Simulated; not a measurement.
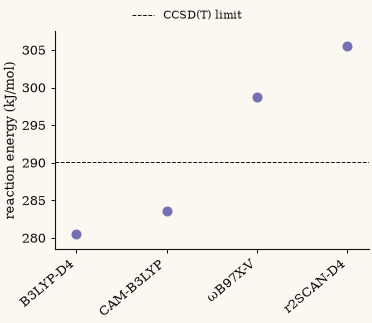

Electronic reaction energy of CH₅ClOSi (CO[SiH2]Cl) → HCl (Cl) + CH₄OSi (CO[SiH]) [singlet] (SMILES in brackets) at several levels (functionals in def2-TZVPP unless a basis is named), isolated molecules at PBE0-D4 triple-zeta geometries, minima by their frequencies, no zero-point or thermal terms. The line is frozen-core CCSD(T) at the basis limit (MP2 extrapolated from triple and quadruple zeta, plus CCSD(T) less MP2 in a smaller set). No dispersion term is added to CAM-B3LYP. The limit lies 9.4 kJ/mol from CCSD(T)/def2-TZVPP, so the line itself is uncertain by a part of that.

Question: What do zero-point energy and temperature add?

Answer: Zero-point change −14.6 kJ/mol; at 298.15 K and 1 bar the CCSD(T) limit plus thermal terms gives an enthalpy of reaction of 280.1 and a free energy of 239.4 kJ/mol (harmonic PBE0-D4 modes, ideal gas).

Question: Which level comes closest to the line (CCSD(T) limit), and which misses most?

Answer: Closest CAM-B3LYP (283.5 kJ/mol), against 290.1 kJ/mol; farthest r2SCAN-D4 (305.5 kJ/mol).

Known limits of this run: one conformer of each flexible molecule.
